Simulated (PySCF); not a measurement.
# C3H5I: NMR shieldings, spin-spin couplings, relativistic core levels

Wanted: NMR shieldings, spin-spin couplings, relativistic core levels for C3H5I (`C=CCI`).

Programs: PySCF 2.14.0, with routines of our own; each step states its level. All values are computed. Atoms count from 0.

## (1) The system as given

9 atoms, charge 0, multiplicity 1; geometry from: GFN2-xTB.

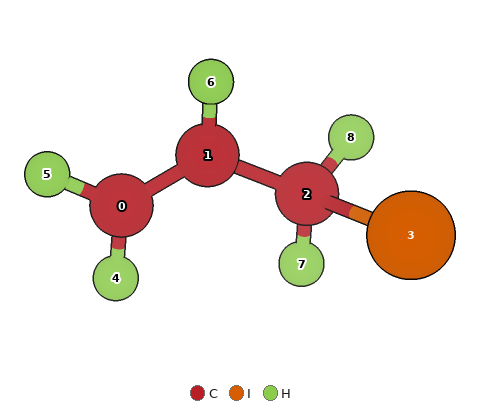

The starting geometry (carbon red, iodine orange, hydrogen green).

## (2) Geometry optimisation at PBE0-D3(BJ)/def2-SVP

What the job is given:

```
{"job": {"xc": "PBE0", "basis": "def2-SVP", "d3": "d3bj", "grid": 1, "maxiter": 30, "shake": 0.01, "kind": "geom"}, "charge": 0, "multiplicity": 1}
C     -1.396560     0.181530     0.117930
C     -0.247240     0.188850    -0.492170
C      0.943110    -0.451630     0.070910
I      2.482040     1.051580     0.625140
H     -1.570260    -0.265360     1.063810
H     -2.280640     0.682170    -0.332700
H     -0.096610     0.674910    -1.448070
H      0.760500    -0.995890     0.984630
H      1.463480    -1.083310    -0.623220
```

On the command line:

```console
> OMP_NUM_THREADS=1 python heavy_run.py task.json out
```

The driver reads the jobs from task.json and runs them one after another.

What it wrote:

```text
step   0  E = -414.78527990  max force = 0.051683
step   1  E = -414.78910161  max force = 0.007703
step   2  E = -414.78928465  max force = 0.003107
step   3  E = -414.78926060  max force = 0.003089
step   4  E = -414.78934054  max force = 0.000127
step   5  E = -414.78934101  max force = 0.000092
optimisation converged
```

Wall time 19 s (1 thread of Arm Neoverse V2, shared host); peak memory 0.39 GiB.

Relaxation path:

```csv
step,energy from step 0 (eV),largest force component (eV/Å)
0,0.0000,2.6576
1,-0.1040,0.3961
2,-0.1090,0.1598
3,-0.1083,0.1588
4,-0.1105,0.0065
5,-0.1105,0.0047
```

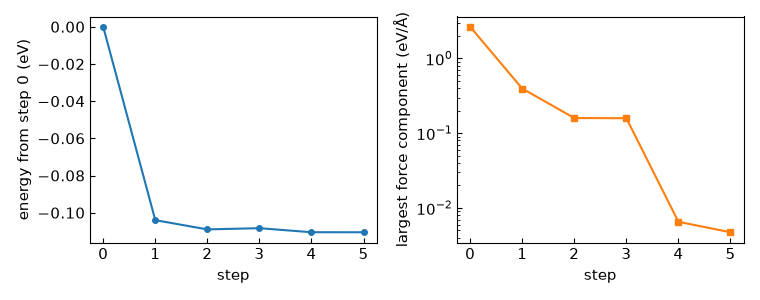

Energy and force, step by step.

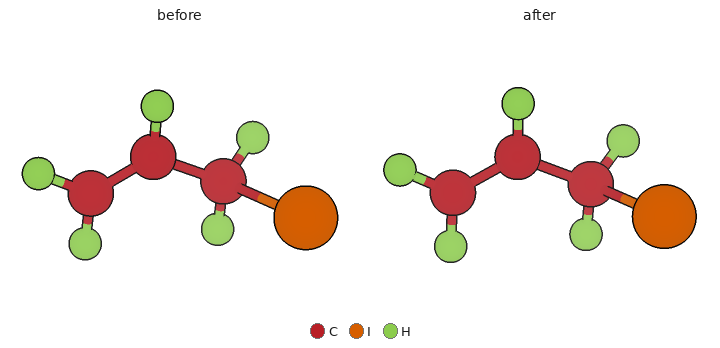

The geometry before (left) and after (right).

Distances of close pairs at the start and the end, largest changes first:

```csv
bond,before (Å),after (Å),change (Å)
C2–I3,2.222,2.184,-0.038
C0–H4,1.060,1.095,+0.034
C0–C1,1.301,1.335,+0.034
C2–H8,1.073,1.097,+0.024
C0–H5,1.111,1.093,-0.019
C2–H7,1.079,1.097,+0.018
C1–C2,1.464,1.479,+0.015
C1–H6,1.083,1.096,+0.013
```

The next job starts from the end point, and lists it.

```csv
at the end point,value
point group (found at 0.08 Å tolerance),C1
"rotational constants (GHz, main isotopes)","17.564, 1.571, 1.523"
dipole moment (D),1.79
```

## (3) NMR shieldings: PBE0/pcJ-1 I:dyall-v2z, spin–orbit

What the job is given:

```
{"job": {"kind": "hnmr", "xc": "PBE0", "basis": {"default": "pcJ-1", "I": "dyall-v2z"}, "rel": "so"}, "charge": 0, "multiplicity": 1}
C     -1.837650     0.063090    -0.178331
C     -0.646389     0.114224    -0.779584
C      0.603797    -0.397607    -0.177020
I      1.994671     1.221958     0.283430
H     -1.952522    -0.356367     0.826321
H     -2.738782     0.438138    -0.669451
H     -0.560651     0.551841    -1.780808
H      0.439200    -0.916061     0.775441
H      1.177683    -1.037348    -0.859311
```

Method: PBE0/pcJ-1 I:dyall-v2z GIAO NMR shielding, X2C with spin-orbit coupling, screened-nuclear two-electron part, Gaussian nuclei, gas phase.

What it wrote:

```text
spin-free SCF
coarse grid: 35928 points
cycle   1  E = -7232.5260046920  dE = -8.323e-02  |g| = 3.290e-01  |ddm| = 2.461e+00
cycle   2  E = -7232.5273371014  dE = -1.332e-03  |g| = 2.719e-01  |ddm| = 5.385e-01
cycle   3  E = -7232.5426802539  dE = -1.534e-02  |g| = 8.127e-02  |ddm| = 2.823e-01
cycle   4  E = -7232.5436855982  dE = -1.005e-03  |g| = 4.801e-02  |ddm| = 9.170e-02
cycle   5  E = -7232.5442596523  dE = -5.741e-04  |g| = 5.714e-03  |ddm| = 3.858e-02
cycle   6  E = -7232.5442672822  dE = -7.630e-06  |g| = 2.104e-03  |ddm| = 8.512e-03
final grid: 74528 points
cycle   7  E = -7232.5449986774  dE = -3.611e-06  |g| = 4.114e-03  |ddm| = 3.257e-03
cycle   8  E = -7232.5449982239  dE =  4.535e-07  |g| = 2.684e-03  |ddm| = 3.526e-03
cycle   9  E = -7232.5449991788  dE = -9.549e-07  |g| = 1.227e-03  |ddm| = 2.683e-03
cycle  10  E = -7232.5449994602  dE = -2.814e-07  |g| = 5.086e-04  |ddm| = 1.073e-03
cycle  11  E = -7232.5449995211  dE = -6.084e-08  |g| = 4.026e-05  |ddm| = 3.886e-04
cycle  12  E = -7232.5449995214  dE = -3.329e-10  |g| = 4.551e-06  |ddm| = 3.588e-05
converged SCF energy = -7232.5449995214
two-component SCF
cycle   1  E = -7231.6120934665  dE = -7.232e+03  |FDS-SDF| = 1.219e+02
cycle   2  E = -7233.7793056135  dE = -2.167e+00  |FDS-SDF| = 3.992e-01
cycle   3  E = -7233.7802353163  dE = -9.297e-04  |FDS-SDF| = 1.539e-02
cycle   4  E = -7233.7803140501  dE = -7.873e-05  |FDS-SDF| = 8.150e-03
cycle   5  E = -7233.7803275362  dE = -1.349e-05  |FDS-SDF| = 2.490e-03
cycle   6  E = -7233.7803345591  dE = -7.023e-06  |FDS-SDF| = 1.031e-03
cycle   7  E = -7233.7803353321  dE = -7.730e-07  |FDS-SDF| = 4.560e-04
cycle   8  E = -7233.7803354099  dE = -7.779e-08  |FDS-SDF| = 1.060e-04
cycle   9  E = -7233.7803354127  dE = -2.862e-09  |FDS-SDF| = 4.246e-05
converged, E = -7233.7803354127

Field gradients (au) and densities at the nuclei (bohr^-3)
atom        Vxx        Vyy        Vzz        centre      nuclear mean
  0 C     -0.0841    -0.1973     0.2814        125.902        125.900
  1 C     -0.0415    -0.2323     0.2737        125.891        125.889
  2 C     -0.1606    -0.2210     0.3816        125.819        125.816
  3 I     -5.8491    -6.1971    12.0462     246058.201     238252.227
  4 H     -0.1375    -0.1575     0.2950          0.471          0.471
  5 H     -0.1406    -0.1583     0.2988          0.471          0.471
  6 H     -0.1332    -0.1554     0.2886          0.473          0.473
  7 H     -0.1367    -0.1465     0.2832          0.473          0.473
  8 H     -0.1384    -0.1442     0.2826          0.471          0.471
without picture change
  3 I                           13.0703                    537970.091

Core orbital energies (eV)
atom   shell        mean    spread
  3 I  1s       -33018.478   0.000
  3 I  2s        -5125.834   0.000
  3 I  3s        -1044.829   0.000
  3 I  4s         -187.278   0.000
  3 I  5s          -19.147   0.000
  3 I  2p1/2     -4805.657   0.000
  3 I  2p3/2     -4507.469   0.036
  3 I  3p1/2      -912.318   0.000
  3 I  3p3/2      -855.619   0.104
  3 I  4p1/2      -140.465   0.000
  3 I  4p3/2      -129.374   0.257
  3 I  3d3/2      -622.892   0.104
  3 I  3d5/2      -611.129   0.135
  3 I  4d3/2       -53.680   0.314
  3 I  4d5/2       -51.917   0.420

Shielding tensors (ppm)
atom      isotropic    diamagn.    paramagn.     s11        s22        s33       span
  0 C        59.22      253.44     -194.22     -53.06      75.62     155.11     208.18
  1 C        38.48      252.95     -214.48     -88.20      47.54     156.10     244.30
  2 C       181.72      246.60      -64.87     156.95     168.24     219.98      63.03
  3 I      4963.37     5086.79     -123.42    4021.87    4530.17    6338.08    2316.21
  4 H        25.78       30.01       -4.23      21.67      25.04      30.63       8.96
  5 H        26.09       28.68       -2.60      23.04      24.90      30.33       7.29
  6 H        25.05       29.48       -4.43      22.34      23.41      29.41       7.07
  7 H        27.63       29.80       -2.17      20.01      26.28      36.61      16.60
  8 H        27.34       29.34       -1.99      19.03      26.41      36.59      17.57
```

It took 2.4 min on 1 thread of Arm Neoverse V2, shared host; peak memory 1.4 GiB.

From this job:

```csv
quantity,value
energy from spin-orbit coupling,-1.2353 Eh
```

## (4) Spin-spin couplings: PBE0/pcJ-1 I:dyall-v2z, spin–orbit

Settings changed since step 3:

```diff
@@ -1,2 +1,2 @@
-{"job": {"kind": "hnmr", "xc": "PBE0", "basis": {"default": "pcJ-1", "I": "dyall-v2z"}, "rel": "so"}, "charge": 0, "multiplicity": 1}
+{"job": {"kind": "hj", "xc": "PBE0", "basis": {"default": "pcJ-1", "I": "dyall-v2z"}, "rel": "so", "atoms": [3]}, "charge": 0, "multiplicity": 1}
 C     -1.837650     0.063090    -0.178331
```

Level: PBE0/pcJ-1 I:dyall-v2z indirect spin-spin coupling, X2C with spin-orbit coupling, screened-nuclear two-electron part, Gaussian nuclei, gas phase.

What it wrote:

```text
spin-free SCF
coarse grid: 35928 points
cycle   1  E = -7232.5260046920  dE = -8.323e-02  |g| = 3.290e-01  |ddm| = 2.461e+00
cycle   2  E = -7232.5273371014  dE = -1.332e-03  |g| = 2.719e-01  |ddm| = 5.385e-01
cycle   3  E = -7232.5426802539  dE = -1.534e-02  |g| = 8.127e-02  |ddm| = 2.823e-01
cycle   4  E = -7232.5436855982  dE = -1.005e-03  |g| = 4.801e-02  |ddm| = 9.170e-02
cycle   5  E = -7232.5442596523  dE = -5.741e-04  |g| = 5.714e-03  |ddm| = 3.858e-02
cycle   6  E = -7232.5442672822  dE = -7.630e-06  |g| = 2.104e-03  |ddm| = 8.512e-03
final grid: 74528 points
cycle   7  E = -7232.5449986774  dE = -3.611e-06  |g| = 4.114e-03  |ddm| = 3.257e-03
cycle   8  E = -7232.5449982239  dE =  4.535e-07  |g| = 2.684e-03  |ddm| = 3.526e-03
cycle   9  E = -7232.5449991788  dE = -9.549e-07  |g| = 1.227e-03  |ddm| = 2.683e-03
cycle  10  E = -7232.5449994602  dE = -2.814e-07  |g| = 5.086e-04  |ddm| = 1.073e-03
cycle  11  E = -7232.5449995211  dE = -6.084e-08  |g| = 4.026e-05  |ddm| = 3.886e-04
cycle  12  E = -7232.5449995214  dE = -3.329e-10  |g| = 4.551e-06  |ddm| = 3.588e-05
converged SCF energy = -7232.5449995214
two-component SCF
cycle   1  E = -7231.6120934665  dE = -7.232e+03  |FDS-SDF| = 1.219e+02
cycle   2  E = -7233.7793056135  dE = -2.167e+00  |FDS-SDF| = 3.992e-01
cycle   3  E = -7233.7802353163  dE = -9.297e-04  |FDS-SDF| = 1.539e-02
cycle   4  E = -7233.7803140501  dE = -7.873e-05  |FDS-SDF| = 8.150e-03
cycle   5  E = -7233.7803275362  dE = -1.349e-05  |FDS-SDF| = 2.490e-03
cycle   6  E = -7233.7803345591  dE = -7.023e-06  |FDS-SDF| = 1.031e-03
cycle   7  E = -7233.7803353321  dE = -7.730e-07  |FDS-SDF| = 4.560e-04
cycle   8  E = -7233.7803354099  dE = -7.779e-08  |FDS-SDF| = 1.060e-04
cycle   9  E = -7233.7803354127  dE = -2.862e-09  |FDS-SDF| = 4.246e-05
converged, E = -7233.7803354127

Indirect spin-spin couplings
  i        j     bonds      J/Hz   K/1e19 T2/J   anisotropy/Hz
  3 127I    0  13C    3        5.52        9.07        26.4
  3 127I    1  13C    2       -3.57       -5.87        40.8
  3 127I    2  13C    1      -51.59      -84.76        28.1
  3 127I    4   1H    4       -6.15       -2.54       -13.4
  3 127I    5   1H    4       -3.31       -1.37        -6.4
  3 127I    6   1H    3        5.75        2.38        14.2
  3 127I    7   1H    2       22.00        9.09        31.6
  3 127I    8   1H    2       23.10        9.55       -32.0
```

Run time: 2 min. Hardware: 1 thread of Arm Neoverse V2, shared host; peak memory 1 GiB.

In short:

```csv
quantity,value
energy from spin-orbit coupling,-1.2353 Eh
```

## (5) Relativistic core levels: PBE0/pcJ-1 I:dyall-v2z, spin–orbit

Settings changed since step 4:

```diff
@@ -1,2 +1,2 @@
-{"job": {"kind": "hj", "xc": "PBE0", "basis": {"default": "pcJ-1", "I": "dyall-v2z"}, "rel": "so", "atoms": [3]}, "charge": 0, "multiplicity": 1}
+{"job": {"kind": "hxps", "xc": "PBE0", "basis": {"default": "pcJ-1", "I": "dyall-v2z"}, "rel": "so", "holes": [[3, "3d"], [3, "4d"]]}, "charge": 0, "multiplicity": 1}
 C     -1.837650     0.063090    -0.178331
```

Method: PBE0/pcJ-1 I:dyall-v2z core ionisation, delta-SCF with one localised hole, X2C with spin-orbit coupling, screened-nuclear two-electron part, Gaussian nuclei, gas phase.

What it wrote:

```text
spin-free SCF
coarse grid: 35928 points
cycle   1  E = -7232.5260046920  dE = -8.323e-02  |g| = 3.290e-01  |ddm| = 2.461e+00
cycle   2  E = -7232.5273371014  dE = -1.332e-03  |g| = 2.719e-01  |ddm| = 5.385e-01
cycle   3  E = -7232.5426802539  dE = -1.534e-02  |g| = 8.127e-02  |ddm| = 2.823e-01
cycle   4  E = -7232.5436855982  dE = -1.005e-03  |g| = 4.801e-02  |ddm| = 9.170e-02
cycle   5  E = -7232.5442596523  dE = -5.741e-04  |g| = 5.714e-03  |ddm| = 3.858e-02
cycle   6  E = -7232.5442672822  dE = -7.630e-06  |g| = 2.104e-03  |ddm| = 8.512e-03
final grid: 74528 points
cycle   7  E = -7232.5449986774  dE = -3.611e-06  |g| = 4.114e-03  |ddm| = 3.257e-03
cycle   8  E = -7232.5449982239  dE =  4.535e-07  |g| = 2.684e-03  |ddm| = 3.526e-03
cycle   9  E = -7232.5449991788  dE = -9.549e-07  |g| = 1.227e-03  |ddm| = 2.683e-03
cycle  10  E = -7232.5449994602  dE = -2.814e-07  |g| = 5.086e-04  |ddm| = 1.073e-03
cycle  11  E = -7232.5449995211  dE = -6.084e-08  |g| = 4.026e-05  |ddm| = 3.886e-04
cycle  12  E = -7232.5449995214  dE = -3.329e-10  |g| = 4.551e-06  |ddm| = 3.588e-05
converged SCF energy = -7232.5449995214
two-component SCF
cycle   1  E = -7231.6120934665  dE = -7.232e+03  |FDS-SDF| = 1.219e+02
cycle   2  E = -7233.7793056135  dE = -2.167e+00  |FDS-SDF| = 3.992e-01
cycle   3  E = -7233.7802353163  dE = -9.297e-04  |FDS-SDF| = 1.539e-02
cycle   4  E = -7233.7803140501  dE = -7.873e-05  |FDS-SDF| = 8.150e-03
cycle   5  E = -7233.7803275362  dE = -1.349e-05  |FDS-SDF| = 2.490e-03
cycle   6  E = -7233.7803345591  dE = -7.023e-06  |FDS-SDF| = 1.031e-03
cycle   7  E = -7233.7803353321  dE = -7.730e-07  |FDS-SDF| = 4.560e-04
cycle   8  E = -7233.7803354099  dE = -7.779e-08  |FDS-SDF| = 1.060e-04
cycle   9  E = -7233.7803354127  dE = -2.862e-09  |FDS-SDF| = 4.246e-05
converged, E = -7233.7803354127

Field gradients (au) and densities at the nuclei (bohr^-3)
atom        Vxx        Vyy        Vzz        centre      nuclear mean
  0 C     -0.0841    -0.1973     0.2814        125.902        125.900
  1 C     -0.0415    -0.2323     0.2737        125.891        125.889
  2 C     -0.1606    -0.2210     0.3816        125.819        125.816
  3 I     -5.8491    -6.1971    12.0462     246058.201     238252.227
  4 H     -0.1375    -0.1575     0.2950          0.471          0.471
  5 H     -0.1406    -0.1583     0.2988          0.471          0.471
  6 H     -0.1332    -0.1554     0.2886          0.473          0.473
  7 H     -0.1367    -0.1465     0.2832          0.473          0.473
  8 H     -0.1384    -0.1442     0.2826          0.471          0.471
without picture change
  3 I                           13.0703                    537970.091

Core orbital energies (eV)
atom   shell        mean    spread
  3 I  1s       -33018.478   0.000
  3 I  2s        -5125.834   0.000
  3 I  3s        -1044.829   0.000
  3 I  4s         -187.278   0.000
  3 I  5s          -19.147   0.000
  3 I  2p1/2     -4805.657   0.000
  3 I  2p3/2     -4507.469   0.036
  3 I  3p1/2      -912.318   0.000
  3 I  3p3/2      -855.619   0.104
  3 I  4p1/2      -140.465   0.000
  3 I  4p3/2      -129.374   0.257
  3 I  3d3/2      -622.892   0.104
  3 I  3d5/2      -611.129   0.135
  3 I  4d3/2       -53.680   0.314
  3 I  4d5/2       -51.917   0.420

hole in 3d5/2 of atom 3
cycle   1  E = -7210.1636068981  dE = -7.210e+03  |FDS-SDF| = 4.793e+00
cycle   2  E = -7210.4152580457  dE = -2.517e-01  |FDS-SDF| = 3.495e+00
cycle   3  E = -7210.8638973359  dE = -4.486e-01  |FDS-SDF| = 1.658e-01
cycle   4  E = -7210.8663712487  dE = -2.474e-03  |FDS-SDF| = 1.095e-01
cycle   5  E = -7210.8693280430  dE = -2.957e-03  |FDS-SDF| = 1.726e-02
cycle   6  E = -7210.8693782173  dE = -5.017e-05  |FDS-SDF| = 6.789e-03
cycle   7  E = -7210.8693902175  dE = -1.200e-05  |FDS-SDF| = 1.277e-03
cycle   8  E = -7210.8693907793  dE = -5.618e-07  |FDS-SDF| = 2.654e-04
cycle   9  E = -7210.8693908267  dE = -4.737e-08  |FDS-SDF| = 1.492e-04
converged, E = -7210.8693908267
hole in 4d5/2 of atom 3
cycle   1  E = -7231.5094214680  dE = -7.232e+03  |FDS-SDF| = 1.266e+00
cycle   2  E = -7231.5964100215  dE = -8.699e-02  |FDS-SDF| = 1.275e+00
cycle   3  E = -7231.7226036912  dE = -1.262e-01  |FDS-SDF| = 1.068e-01
cycle   4  E = -7231.7242277910  dE = -1.624e-03  |FDS-SDF| = 4.028e-02
cycle   5  E = -7231.7246072871  dE = -3.795e-04  |FDS-SDF| = 1.240e-02
cycle   6  E = -7231.7246437599  dE = -3.647e-05  |FDS-SDF| = 4.939e-03
cycle   7  E = -7231.7246503886  dE = -6.629e-06  |FDS-SDF| = 7.666e-04
cycle   8  E = -7231.7246509892  dE = -6.005e-07  |FDS-SDF| = 3.073e-04
cycle   9  E = -7231.7246511917  dE = -2.025e-07  |FDS-SDF| = 1.988e-04
cycle  10  E = -7231.7246512863  dE = -9.468e-08  |FDS-SDF| = 1.395e-04
converged, E = -7231.7246512863

Core binding energies (eV)
atom   line    delta-SCF   -orbital   splitting
  3 I  3d5/2     623.407     611.13    11.763
  3 I  4d5/2       55.86      51.92     1.763
```

It took 2.1 min on 1 thread of Arm Neoverse V2, shared host; peak memory 1.2 GiB.

Key values:

```csv
quantity,value
energy from spin-orbit coupling,-1.2353 Eh
```

## (6) NMR shieldings: PBE0/pcJ-1 I:dyall-v2z, non-relativistic

Settings changed since step 5:

```diff
@@ -1,2 +1,2 @@
-{"job": {"kind": "hxps", "xc": "PBE0", "basis": {"default": "pcJ-1", "I": "dyall-v2z"}, "rel": "so", "holes": [[3, "3d"], [3, "4d"]]}, "charge": 0, "multiplicity": 1}
+{"job": {"kind": "hnmr", "xc": "PBE0", "basis": {"default": "pcJ-1", "I": "dyall-v2z"}, "rel": "nr"}, "charge": 0, "multiplicity": 1}
 C     -1.837650     0.063090    -0.178331
```

Level: PBE0/pcJ-1 I:dyall-v2z GIAO NMR shielding, non-relativistic, Gaussian nuclei, gas phase.

What it wrote:

```text
non-relativistic SCF
coarse grid: 35928 points
cycle   1  E = -7037.0814873181  dE = -2.449e+02  |g| = 8.514e+00  |ddm| = 3.378e+00
cycle   2  E = -7037.1948214065  dE = -1.133e-01  |g| = 2.302e+00  |ddm| = 1.056e+00
cycle   3  E = -7037.2585170813  dE = -6.370e-02  |g| = 9.234e-01  |ddm| = 1.155e+00
cycle   4  E = -7037.3062942883  dE = -4.778e-02  |g| = 2.023e-01  |ddm| = 7.353e-01
cycle   5  E = -7037.3147833820  dE = -8.489e-03  |g| = 5.571e-02  |ddm| = 2.432e-01
cycle   6  E = -7037.3155057848  dE = -7.224e-04  |g| = 1.091e-02  |ddm| = 4.360e-02
cycle   7  E = -7037.3155307663  dE = -2.498e-05  |g| = 4.743e-03  |ddm| = 1.394e-02
cycle   8  E = -7037.3155365684  dE = -5.802e-06  |g| = 1.059e-03  |ddm| = 4.839e-03
final grid: 74528 points
cycle   9  E = -7037.3157197221  dE =  2.525e-07  |g| = 1.535e-03  |ddm| = 2.483e-03
cycle  10  E = -7037.3157188218  dE =  9.003e-07  |g| = 2.372e-03  |ddm| = 3.218e-03
cycle  11  E = -7037.3157202788  dE = -1.457e-06  |g| = 2.943e-04  |ddm| = 2.065e-03
cycle  12  E = -7037.3157202999  dE = -2.105e-08  |g| = 6.762e-05  |ddm| = 2.820e-04
cycle  13  E = -7037.3157203008  dE = -9.504e-10  |g| = 1.698e-05  |ddm| = 5.366e-05
converged SCF energy = -7037.3157203008
check of the scalar solution
cycle   1  E = -7037.3157203009  dE = -7.037e+03  |FDS-SDF| = 1.698e-05
cycle   2  E = -7037.3157203008  dE =  1.910e-11  |FDS-SDF| = 2.039e-05
converged, E = -7037.3157203008

Field gradients (au) and densities at the nuclei (bohr^-3)
atom        Vxx        Vyy        Vzz        centre      nuclear mean
  0 C     -0.0850    -0.1975     0.2825        125.329        125.327
  1 C     -0.0381    -0.2327     0.2708        125.318        125.315
  2 C     -0.1633    -0.2227     0.3861        125.242        125.240
  3 I     -4.9983    -5.3003    10.2987     104143.603     103767.347
  4 H     -0.1375    -0.1576     0.2951          0.471          0.471
  5 H     -0.1406    -0.1583     0.2989          0.471          0.471
  6 H     -0.1331    -0.1555     0.2886          0.473          0.473
  7 H     -0.1364    -0.1465     0.2829          0.472          0.472
  8 H     -0.1380    -0.1443     0.2823          0.471          0.471

Core orbital energies (eV)
atom   shell        mean    spread
  3 I  1s       -31741.475   0.000
  3 I  2s        -4805.961   0.000
  3 I  3s         -977.414   0.000
  3 I  4s         -173.777   0.000
  3 I  5s          -17.962   0.000
  3 I  2p        -4513.719   0.054
  3 I  3p         -854.078   0.156
  3 I  4p         -130.034   0.390
  3 I  3d         -625.557   0.145
  3 I  4d          -55.142   0.455

Shielding tensors (ppm)
atom      isotropic    diamagn.    paramagn.     s11        s22        s33       span
  0 C        57.33      254.28     -196.95     -56.60      74.13     154.45     211.06
  1 C        37.14      253.84     -216.70     -89.17      46.92     153.68     242.85
  2 C       155.17      247.08      -91.92     126.84     161.53     177.12      50.28
  3 I      3683.36     5503.97    -1820.61    2589.89    3073.92    5386.27    2796.38
  4 H        25.75       29.98       -4.22      21.75      25.00      30.52       8.77
  5 H        25.94       28.67       -2.73      22.93      24.79      30.10       7.16
  6 H        25.19       29.46       -4.27      22.15      23.95      29.48       7.33
  7 H        28.01       29.65       -1.64      20.94      26.33      36.74      15.79
  8 H        27.78       29.20       -1.42      20.16      26.43      36.76      16.60
```

Wall time 34 s (1 thread of Arm Neoverse V2, shared host); peak memory 1.2 GiB.

[end of part 1 of 2]
